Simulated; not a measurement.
# Mo3Pt: a trial structure relaxed

Aim: relax Mo3Pt from this start, BiF3 (D0_3) type (Fm-3m, No. 225), and see where it ends.

Method: DFT r2SCAN, scalar-relativistic, plane waves, PAW.

## Step 1: The system as given

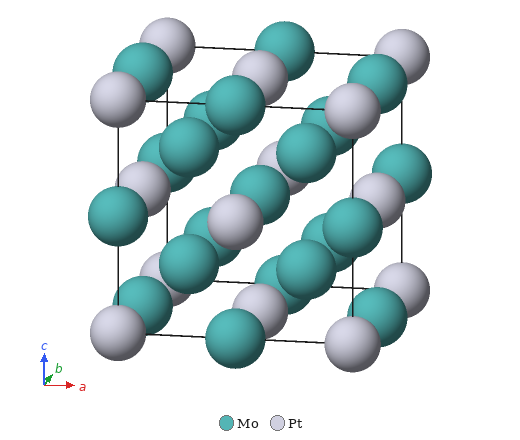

The starting structure, seen slightly off an axis (molybdenum teal, platinum light grey). Atoms on the faces are drawn again on the opposite ones. The cell drawn here is the conventional one.

Coordinates:

```xyz
4
Lattice="0.0000 3.2260 3.2260 3.2260 0.0000 3.2260 3.2260 3.2260 0.0000" Properties=species:S:1:pos:R:3 pbc="T T T"
Mo    3.2260    3.2260    3.2260
Mo    1.6130    1.6130    1.6130
Mo    4.8390    4.8390    4.8390
Pt    0.0000    0.0000    0.0000
```

## Step 2: A first look at the start

input.yaml

```yaml
crystal:
  lattice:
    - [0.0, 3.2260199335, 3.2260199335]
    - [3.2260199335, 0.0, 3.2260199335]
    - [3.2260199335, 3.2260199335, 0.0]
  atoms:
    - { symbol: Mo, position: [0.5, 0.5, 0.5] }
    - { symbol: Mo, position: [0.25, 0.25, 0.25] }
    - { symbol: Mo, position: [0.75, 0.75, 0.75] }
    - { symbol: Pt, position: [0.0, 0.0, 0.0] }
basis:
  ecutwfc: 500
kpoints:
  mp_grid: { grid: [6, 6, 6] }
hamiltonian:
  xc: r2scan
scf:
  occupations: { method: gaussian, width: 0.1 }
  lower_state_search: "off"
output:
  forces: true
  stress: true
  eigenvalues: true
```

Command:

```console
> dft run input.yaml --threads 1 --pin off --max-ram 2560MiB --backend cpu --events-out ev --progress --plain --runs-dir out
```

Output (excerpt; [...] marks lines left out):

```text
Warning: RAYON_NUM_THREADS=1 ignored (pool sized by the plan → 1); use --threads N
[...]
Pseudopotentials: kind: paw
Pseudopotential: Mo, paw, valence charge 14, recommended cutoff 500 eV (meta_gga), Mo.paw
Pseudopotential: Pt, paw, valence charge 18, recommended cutoff 500 eV (meta_gga), Pt.paw
Functional definition: r2SCAN
[...]
Crystal: 4 atoms, lattice volume = 67.148 Å³
Basis set: ecut = 500 eV, 1687 PW (Γ), exchange–correlation on 144×144×144 points (64 copies of the dense FFT grid, shifted against one another)
Bands: 36, of which v1, the nominal top of the filled ones, is band 30 counted from 1 (29 counted from 0)
Symmetry: 48 space group operations
[...]
SCF converged after 9 iterations
Free energy (F): -27438.541495 eV
[...]
E sigma→0 (E₀):  -27438.525233 eV
Entropy (-TS):   -0.032524 eV (-8.131 meV/atom)
Fermi energy:    19.658581 eV
[...]
--- Forces (eV/Å), atoms counted from 1 ---
  atom   1  Mo     0.00000000     0.00000000     0.00000000
  atom   2  Mo     0.00000000    -0.00000000    -0.00000000
  atom   3  Mo     0.00000000     0.00000000    -0.00000000
  atom   4  Pt    -0.00000000     0.00000000     0.00000000
[...]
--- Stress (GPa, compression-positive) ---
      -15.644834       0.000000       0.000000
        0.000000     -15.644834      -0.000000
       -0.000000       0.000000     -15.644834
  P = ⅓ Tr σ = -15.6448 GPa (-156.448 kbar)
--- Band table (eV; the first three rows and the last of 16) ---
[...]
```

It took 7.3 s on 1 thread of Arm Neoverse V2, shared host; peak memory 0.54 GiB.

From the probe: pressure -15.6 GPa, largest force 0.00 eV/Å, gap on this mesh none (metal). With stress or forces this large, a rough relaxation on a coarse mesh goes ahead of the careful one.

[end of part 1 of 3]
